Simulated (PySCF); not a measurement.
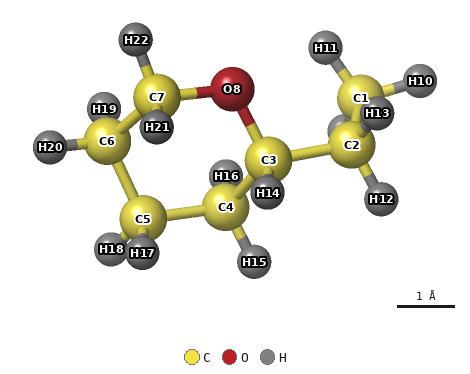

**Figure 1.** The input geometry (ball-and-stick view, seen at a tilt; atoms are numbered from 1 in the order of the input). Bond lengths as drawn: C–C 1.52 to 1.53 Å, C–H 1.09 to 1.11 Å and C–O 1.41 to 1.42 Å.

## Run report: C₇H₁₄O, geometry relaxation

- system: C₇H₁₄O
- method: PBE0-D3(BJ)/def2-SVP geometry optimisation from a GFN2-xTB Hessian, gas phase (PySCF 2.14.0)

**Input file**
```
{"job": {"kind": "geom", "xc": "PBE0", "basis": "def2-SVP", "d3": "d3bj", "grid": 1, "maxiter": 40}, "charge": 0, "multiplicity": 1}
C      2.561821     0.524506    -0.502303
C      1.836486     0.489728     0.837653
C      0.336596     0.207558     0.709500
C      0.020962    -1.159167     0.091313
C     -1.492781    -1.338188    -0.006057
C     -2.079800    -0.165876    -0.788705
C     -1.637177     1.145228    -0.138001
O     -0.237544     1.251129    -0.058039
H      2.616054    -0.465449    -0.947771
H      3.576349     0.891801    -0.366711
H      2.037063     1.190090    -1.181624
H      2.278001    -0.267638     1.488514
H      1.945110     1.461714     1.321887
H     -0.107868     0.233466     1.723294
H      0.465885    -1.946251     0.702001
H      0.450625    -1.205843    -0.909681
H     -1.924753    -1.359127     0.998247
H     -1.733381    -2.283320    -0.496757
H     -1.712356    -0.193758    -1.816228
H     -3.169279    -0.214874    -0.807614
H     -2.074878     1.217950     0.871938
H     -1.965545     2.005706    -0.725705
```

The first line tells a small driver script what to run in PySCF; the rest is the geometry in Å.

Launched with:
```bash
OMP_NUM_THREADS=1 python <driver script> task.json out
```

**Output**
```
step      E/eV     max force
  0     -9517.20358   0.8615
  1     -9517.25568   0.1986
  2     -9517.25561   0.0556
  3     -9517.25692   0.0403
  4     -9517.25710   0.0169
```

**Trajectory as extended XYZ (Å, eV, eV/Å), 5 frames, from step=0 to step=4**
```
22
Properties=species:S:1:pos:R:3:forces:R:3 step=0 energy=-9517.20358
C     2.5618    0.5245   -0.5023   -0.2320   0.0010   0.6160
C     1.8365    0.4897    0.8377   -0.4900  -0.0110  -0.6100
C     0.3366    0.2076    0.7095    0.4780  -0.0500  -0.2640
C     0.0210   -1.1592    0.0913   -0.5700   0.4950   0.4150
C    -1.4928   -1.3382   -0.0061    0.3440   0.3270  -0.4820
C    -2.0798   -0.1659   -0.7887    0.3360   0.1520   0.7190
C    -1.6372    1.1452   -0.1380    0.2430  -0.2550  -0.3690
O    -0.2375    1.2511   -0.0580   -0.0120  -0.3010   0.1950
H     2.6161   -0.4654   -0.9478    0.0580  -0.3830  -0.2740
H     3.5763    0.8918   -0.3667    0.4320   0.1220  -0.0340
H     2.0371    1.1901   -1.1816   -0.1730   0.2650  -0.3470
H     2.2780   -0.2676    1.4885    0.1230  -0.1860   0.2910
H     1.9451    1.4617    1.3219    0.0300   0.2700   0.2610
H    -0.1079    0.2335    1.7233   -0.0640  -0.0110   0.1390
H     0.4659   -1.9463    0.7020    0.2140  -0.2750   0.1580
H     0.4506   -1.2058   -0.9097    0.2290  -0.0640  -0.3200
H    -1.9248   -1.3591    0.9982   -0.1680  -0.0770   0.3240
H    -1.7334   -2.2833   -0.4968   -0.1310  -0.3270  -0.0670
H    -1.7124   -0.1938   -1.8162    0.0600   0.0180  -0.3800
H    -3.1693   -0.2149   -0.8076   -0.3850   0.0030  -0.0840
H    -2.0749    1.2180    0.8719   -0.1420   0.0650   0.1950
H    -1.9655    2.0057   -0.7257   -0.1820   0.2240  -0.0800
22
Properties=species:S:1:pos:R:3:forces:R:3 step=1 energy=-9517.25568
C     2.5672    0.5562   -0.5093    0.0400  -0.0160  -0.1570
C     1.8351    0.4908    0.8200    0.0450   0.0000   0.1360
C     0.3475    0.1933    0.7121   -0.0750   0.0160   0.0760
C     0.0073   -1.1773    0.1317    0.1400  -0.0610  -0.1270
C    -1.5003   -1.3441   -0.0196   -0.0490  -0.0410   0.1210
C    -2.0837   -0.1609   -0.7805   -0.0350  -0.0080  -0.1270
C    -1.6282    1.1440   -0.1498   -0.0220   0.0430   0.0890
O    -0.2305    1.2247   -0.0602   -0.0440  -0.0100  -0.0310
H     2.5869   -0.4214   -1.0230    0.0010   0.1050   0.0530
H     3.6139    0.8728   -0.3676   -0.0750  -0.0230  -0.0120
H     2.0773    1.2800   -1.1818    0.0470  -0.0700   0.0670
H     2.2934   -0.2686    1.4794   -0.0310   0.0430  -0.0360
H     1.9372    1.4593    1.3409   -0.0130  -0.0640  -0.0320
H    -0.0892    0.2368    1.7374    0.0380   0.0010  -0.0500
H     0.4326   -1.9674    0.7759   -0.0320   0.0590  -0.0400
H     0.4891   -1.2741   -0.8602   -0.0570   0.0100   0.1120
H    -1.9636   -1.3947    0.9858    0.0300   0.0050  -0.0760
H    -1.7423   -2.2956   -0.5217    0.0130   0.0330   0.0160
H    -1.7361   -0.1864   -1.8299   -0.0190   0.0050   0.0610
H    -3.1864   -0.2033   -0.8040    0.0520   0.0070   0.0050
H    -2.0792    1.2425    0.8641    0.0290  -0.0070  -0.0570
H    -1.9583    2.0129   -0.7406    0.0150  -0.0270   0.0080
22
Properties=species:S:1:pos:R:3:forces:R:3 step=2 energy=-9517.25561
C     2.5725    0.5303   -0.5043   -0.0080   0.0220   0.0300
C     1.8319    0.4998    0.8238    0.0190  -0.0300   0.0190
C     0.3452    0.1973    0.7115   -0.0070   0.0120  -0.0030
C     0.0141   -1.1671    0.1128   -0.0020  -0.0050   0.0160
C    -1.4944   -1.3415   -0.0252   -0.0150  -0.0030   0.0080
C    -2.0873   -0.1565   -0.7788   -0.0060  -0.0070  -0.0180
C    -1.6364    1.1460   -0.1373   -0.0040   0.0060  -0.0030
O    -0.2393    1.2319   -0.0527    0.0040   0.0070  -0.0010
H     2.6259   -0.4629   -0.9723   -0.0030  -0.0490  -0.0260
H     3.6049    0.8840   -0.3722    0.0270   0.0090   0.0110
H     2.0669    1.2078   -1.2060   -0.0160   0.0280  -0.0240
H     2.2853   -0.2410    1.5050   -0.0100   0.0160  -0.0150
H     1.9268    1.4799    1.3189   -0.0070   0.0020   0.0030
H    -0.0899    0.2287    1.7355    0.0000   0.0010   0.0020
H     0.4500   -1.9611    0.7407    0.0010  -0.0050   0.0030
H     0.4837   -1.2433   -0.8814    0.0120  -0.0040  -0.0150
H    -1.9493   -1.3970    0.9811    0.0040  -0.0010  -0.0100
H    -1.7355   -2.2911   -0.5296    0.0040   0.0080   0.0030
H    -1.7420   -0.1720   -1.8274   -0.0040   0.0000   0.0140
H    -3.1886   -0.2036   -0.7986    0.0090   0.0000   0.0010
H    -2.0836    1.2339    0.8767   -0.0010  -0.0010   0.0010
H    -1.9714    2.0169   -0.7212    0.0040  -0.0070   0.0040
22
Properties=species:S:1:pos:R:3:forces:R:3 step=3 energy=-9517.25692
C     2.5686    0.5481   -0.5077    0.0010  -0.0120   0.0060
C     1.8342    0.4909    0.8235   -0.0180   0.0250  -0.0260
C     0.3456    0.1957    0.7114    0.0130  -0.0130  -0.0140
C     0.0113   -1.1727    0.1223   -0.0180   0.0140   0.0130
C    -1.4980   -1.3422   -0.0175    0.0140   0.0010  -0.0240
C    -2.0846   -0.1609   -0.7816    0.0040   0.0060   0.0240
C    -1.6318    1.1444   -0.1464    0.0030  -0.0090  -0.0140
O    -0.2344    1.2273   -0.0598    0.0060  -0.0020   0.0090
H     2.5998   -0.4331   -1.0067    0.0000   0.0120   0.0020
H     3.6091    0.8775   -0.3683   -0.0030  -0.0020  -0.0030
H     2.0723    1.2566   -1.1867    0.0020   0.0010   0.0030
H     2.2871   -0.2650    1.4858    0.0090  -0.0140   0.0140
H     1.9349    1.4602    1.3382    0.0040   0.0040   0.0030
H    -0.0895    0.2349    1.7349   -0.0060  -0.0010   0.0070
H     0.4421   -1.9631    0.7581    0.0030  -0.0040   0.0040
H     0.4836   -1.2591   -0.8701    0.0070  -0.0020  -0.0090
H    -1.9549   -1.3885    0.9874   -0.0070  -0.0030   0.0160
H    -1.7410   -2.2942   -0.5155   -0.0020  -0.0060  -0.0020
H    -1.7357   -0.1841   -1.8279    0.0030   0.0000  -0.0140
H    -3.1855   -0.2046   -0.8043   -0.0070  -0.0010  -0.0010
H    -2.0807    1.2391    0.8661   -0.0030   0.0010   0.0060
H    -1.9628    2.0124   -0.7361   -0.0030   0.0040  -0.0010
22
Properties=species:S:1:pos:R:3:forces:R:3 step=4 energy=-9517.25710
C     2.5683    0.5487   -0.5082    0.0050   0.0020  -0.0100
C     1.8340    0.4922    0.8227   -0.0010  -0.0020  -0.0010
C     0.3458    0.1956    0.7115    0.0000   0.0010   0.0030
C     0.0110   -1.1732    0.1240    0.0030  -0.0010  -0.0060
C    -1.4978   -1.3430   -0.0184    0.0010   0.0010   0.0030
C    -2.0845   -0.1610   -0.7814    0.0010   0.0000   0.0000
C    -1.6317    1.1441   -0.1465    0.0010   0.0000   0.0020
O    -0.2344    1.2271   -0.0595   -0.0020  -0.0010  -0.0010
H     2.5919   -0.4306   -1.0115    0.0000   0.0150   0.0060
H     3.6118    0.8698   -0.3679   -0.0140  -0.0040  -0.0040
H     2.0772    1.2641   -1.1844    0.0080  -0.0110   0.0100
H     2.2879   -0.2634    1.4859    0.0000   0.0000   0.0000
H     1.9350    1.4618    1.3370    0.0000   0.0010   0.0010
H    -0.0893    0.2352    1.7354    0.0000  -0.0010  -0.0010
H     0.4405   -1.9629    0.7621   -0.0010   0.0020  -0.0020
H     0.4856   -1.2620   -0.8677   -0.0020   0.0010   0.0050
H    -1.9563   -1.3910    0.9864    0.0010   0.0000  -0.0020
H    -1.7400   -2.2946   -0.5177    0.0000  -0.0010  -0.0010
H    -1.7361   -0.1840   -1.8283    0.0000   0.0000  -0.0010
H    -3.1856   -0.2049   -0.8040   -0.0010   0.0000   0.0000
H    -2.0808    1.2390    0.8660    0.0000   0.0000   0.0000
H    -1.9628    2.0123   -0.7363   -0.0010   0.0000   0.0000
```

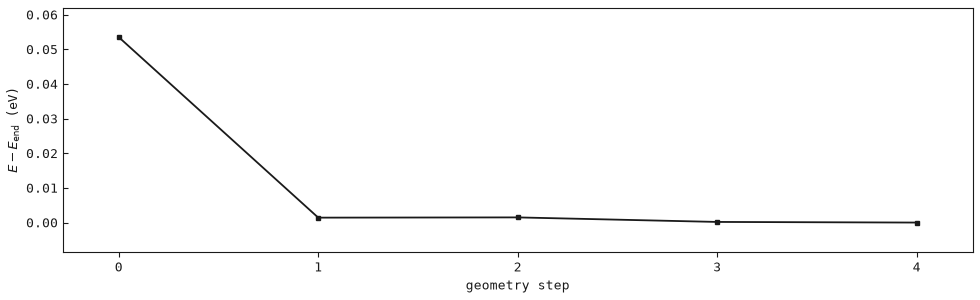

**Figure 2.** Progress of the relaxation, step by step (steps are counted from 0).

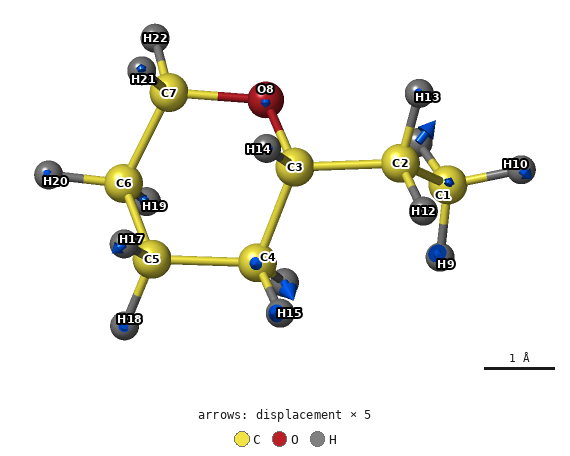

**Figure 3.** The starting structure with the displacements as blue arrows, magnified 5 times (ball-and-stick view, seen at a tilt). The two geometries are laid on each other by the best rigid fit. H11 moves most after the best rigid fit: 0.084 Å. Largest moves by element: H 0.084 Å, C 0.037 Å, O 0.024 Å. Among the contacts that change: C1–H10 1.087 → 1.101 Å, C5–H17 1.093 → 1.106 Å, C2–C3 1.532 → 1.522 Å, C7–H21 1.103 → 1.112 Å. The energy falls by 0.054 eV in 4 geometry steps. Largest force component: 0.72 eV/Å at the start, 0.015 eV/Å at the end. (Atoms are counted from 1 in the order of the input.)

**Results in brief**

- outcome: converged
- total energy: −349.752750 hartree
- hardware: 1 CPU thread, shared host
- wall time: 39 s
- peak memory: 0.8 GiB

Hardware: one thread of AMD EPYC 9R45. The machine was shared with other jobs.
